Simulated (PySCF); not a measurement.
# C4H9NOSi (SMILES CC(=O)[SiH]1CNC1): what the fields show

Input file:

```
{"job": {"kind": "uv", "xc": "PBE0", "basis": "def2-SVPD", "nstates": 8, "ntriplets": 3}, "charge": 0, "multiplicity": 1}
C      2.123547    -0.041418     0.743551
C      1.558891    -0.689644    -0.487125
O      2.211602    -1.399942    -1.216879
Si    -0.297903    -0.361236    -0.868864
C     -1.455841    -0.853686     0.584672
N     -1.343742     0.513922     1.098664
C     -0.983167     1.264216    -0.107308
H      1.427859    -0.156049     1.570947
H      2.222975     1.024744     0.544990
H      3.098934    -0.452536     0.993922
H     -0.634630    -0.745359    -2.237603
H     -2.465937    -1.124250     0.254593
H     -1.137435    -1.586428     1.327817
H     -2.167790     0.855817     1.580308
H     -1.845119     1.663417    -0.654658
H     -0.319845     2.097377     0.129046
```

Launched as:

```sh
OMP_NUM_THREADS=1 python probes_run.py task.json out
```

Geometry: GFN2-xTB.

Theory: PBE0/def2-SVPD, SCF density, gas phase (PySCF).

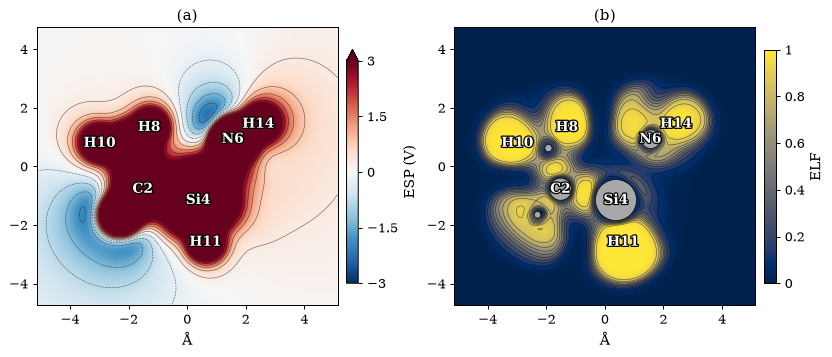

Figure 1. (a) electrostatic potential; (b) ELF on the plane of atoms C2, Si4 and H11. Grey discs cover the atomic cores in the ELF map.

Interpret the plot.

Answer.
- The plane passes through C, Si, N and H nuclei.
- C–Si (1.92 Å): the ELF peaks at about 1 between the atoms (a shared electron pair).
- N–H (1.01 Å): the ELF climbs to about 1 towards the hydrogen, as it does in any bond to H (an ordinary covalent bond to hydrogen).
- Si–H (1.46 Å): the ELF climbs to about 1 towards the hydrogen.
- The ELF also peaks beside O3 and N6, away from the bonds: lone-pair regions.
- In this plane, outside the dense part of the molecule, the potential is most negative (−2.2 V) near N6.

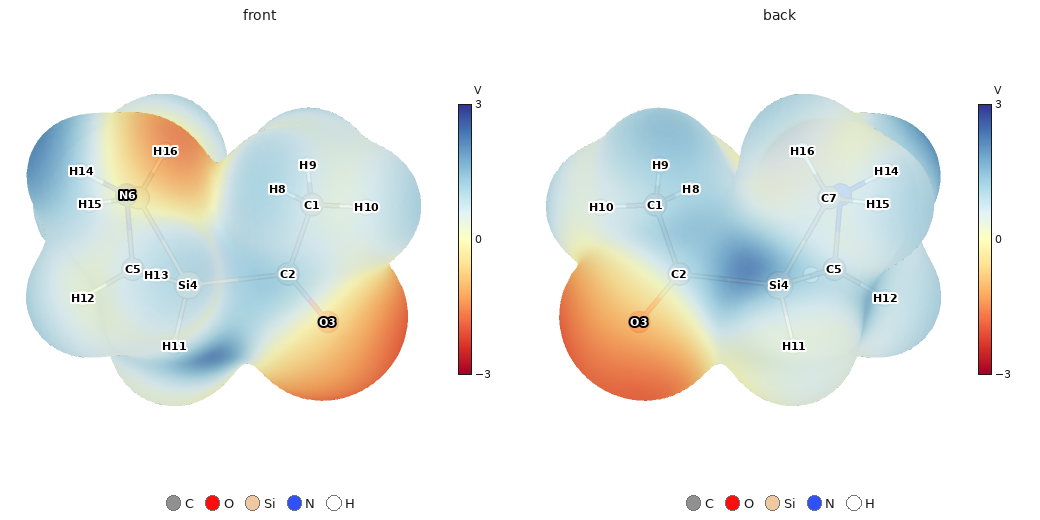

Figure 2. The molecular electrostatic potential painted on the density surface at 0.004 e/bohr³, seen from the front and from behind; red is negative and blue positive.

Which sites attract a positive test charge, and which a negative one?

Answer. A positive charge is drawn to the negative regions and a negative charge to the positive ones. The most negative region (about −1.8 V, or −42 kcal/mol for a unit charge) lies over O3, the most positive (about +2.1 V, or +48 kcal/mol for a unit charge) over Si4 and H14. O3 is a likely acceptor of a hydrogen bond.

The TDDFT PBE0/def2-SVPD run behind this (16 atoms in its input) took 82 s of wall time on one thread of Arm Neoverse N1, with a peak memory of 0.87 GiB. The host was shared, so the time is rough.
